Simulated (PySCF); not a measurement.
**Single-point calculation, with input and output: InH$_{4}$**

- system: InH$_{4}$, multiplicity 2
- method: CISD/STO-3G, UHF (PySCF 2.14.0)

The geometry comes from this level: GFN2-xTB.

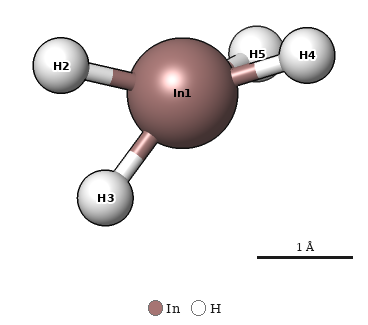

*The structure (ball-and-stick view, seen at a tilt; atoms are numbered from 1 in the order of the input). Sticks mark near contacts.*

Bond lengths as drawn: H–In 1.40 Å.

Summary

| quantity | value |
| --- | --- |
| outcome | converged |
| total energy | −5684.983380 hartree |
| SCF energy | −5684.908439 hartree |
| correlation energy | −0.074941 hartree |
| basis functions | 31 |
| ⟨S²⟩ | 0.776 |
| hardware | 1 thread of Intel Xeon (Sapphire Rapids), 16 GiB of memory available, shared host |
| wall time | 0.86 s |
| peak memory | 0.1 GiB |

Notes

Also noted for this run: no relativistic term for heavy atoms.

Input file (input.py)
```python
from pyscf import gto, scf, ci

molecule = gto.M(
    atom=[
    ('In', (-0.000000, 0.000000, 0.000000)),
    ('H', (0.560630, -0.031290, 1.284590)),
    ('H', (1.400460, -0.017420, 0.062620)),
    ('H', (-0.972030, 0.765570, -0.659200)),
    ('H', (-0.989060, -0.716860, -0.688020)),
],
    spin=1,
    verbose=3,
    charge=0,
    basis='sto-3g',
    max_memory=1860,
)

hf = scf.UHF(molecule)
hf.conv_tol = 1e-10
hf.kernel()
if not hf.converged:
    hf = hf.newton().run(hf.mo_coeff, hf.mo_occ)

cisd = ci.CISD(hf, frozen=18)
cisd.kernel()
energy = cisd.e_tot
print(f'total energy: {energy:.8f} hartree')
```

Run as:
```bash
OMP_NUM_THREADS=1 python input.py
```

Log
```
WARN: HOMO -0.450195598147958 >= LUMO -0.450195598147958

converged SCF energy = -5684.90843946194  <S^2> = 0.77633069  2S+1 = 2.0261596
E(UCISD) = -5684.983380172973  E_corr = -0.07494071103495231
total energy: -5684.98338017 hartree
```
